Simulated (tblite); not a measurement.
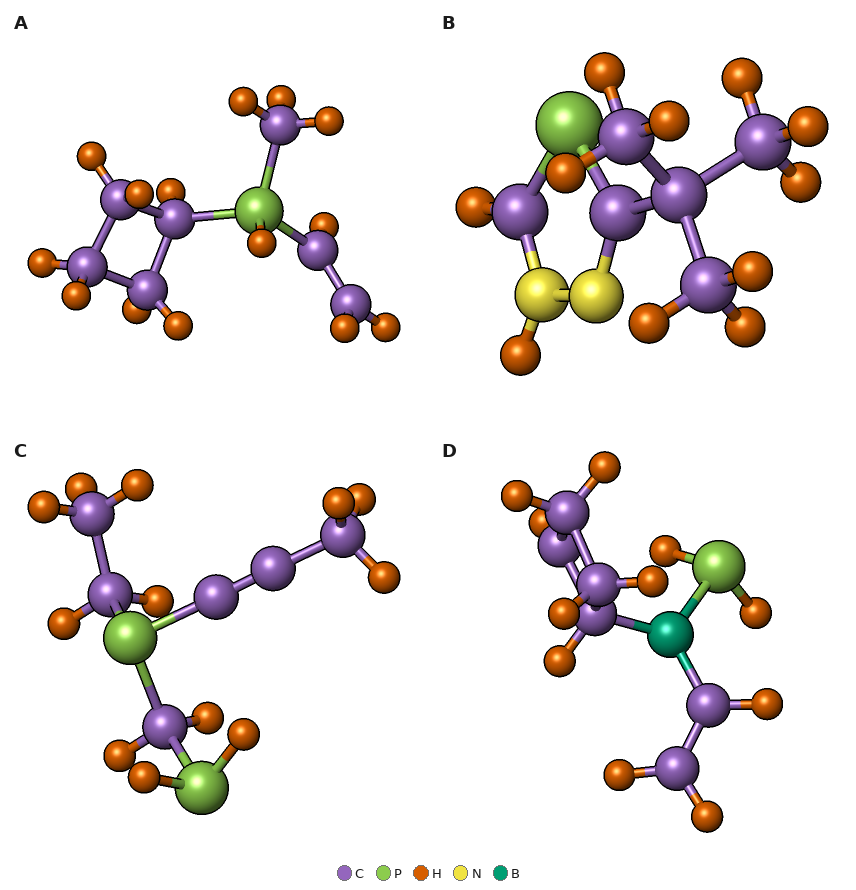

Source: calculation with tblite.

### Which panel belongs to which SMILES?
(1) C=C[P@@H+](C)C1CCC1
(2) C=CB(P)[C@@H]1[CH]CC1
(3) CC#CP(CC)CP
(4) CC(C)(C)c1n[nH]cp1

A is (1), B is (4), C is (3), D is (2).

Timing: 4 timed runs behind this (inputs of 19 to 22 atoms) needed 0.67 to 0.81 s of wall time each, on one thread of Arm Neoverse V2. The hosts were shared, so the times are rough.
